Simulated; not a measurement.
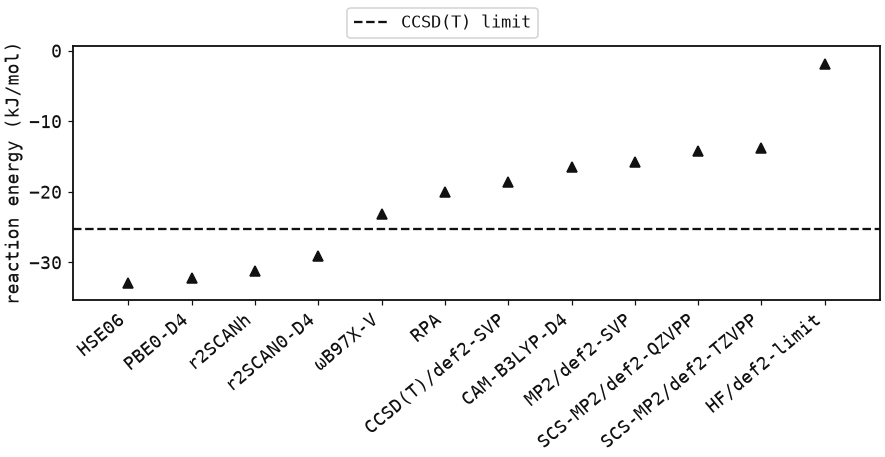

Electronic reaction energy of CH₆NPSi (PN1C[SiH2]1) + CH₅FSi (C[SiH2]F) → CH₆FPSi (C[SiH](F)P) + CH₅NSi (C1N[SiH2]1) (SMILES in brackets) at several levels (functionals in def2-TZVPP unless a basis is named), isolated molecules at PBE0-D4 triple-zeta geometries, minima by their frequencies, no zero-point or thermal terms. The line is frozen-core CCSD(T) at the basis limit (MP2 extrapolated from triple and quadruple zeta, plus CCSD(T) less MP2 in a smaller set). RPA holds a correlation term that converges slowly with the basis, so part of the distance to the limit is basis error. No dispersion term is added to HSE06 and r2SCANh. The distance of CCSD(T)/def2-SVP, MP2/def2-SVP, SCS-MP2/def2-QZVPP and SCS-MP2/def2-TZVPP to the limit includes basis error.

**Which level comes closest to the line (CCSD(T) limit), and which misses most?**

Closest ωB97X-V (−23.1 kJ/mol), against −25.3 kJ/mol; farthest HF/def2-limit (−1.9 kJ/mol).

**What range do the values span, the line included?**

From −32.9 kJ/mol (HSE06) to −1.9 kJ/mol (HF/def2-limit).
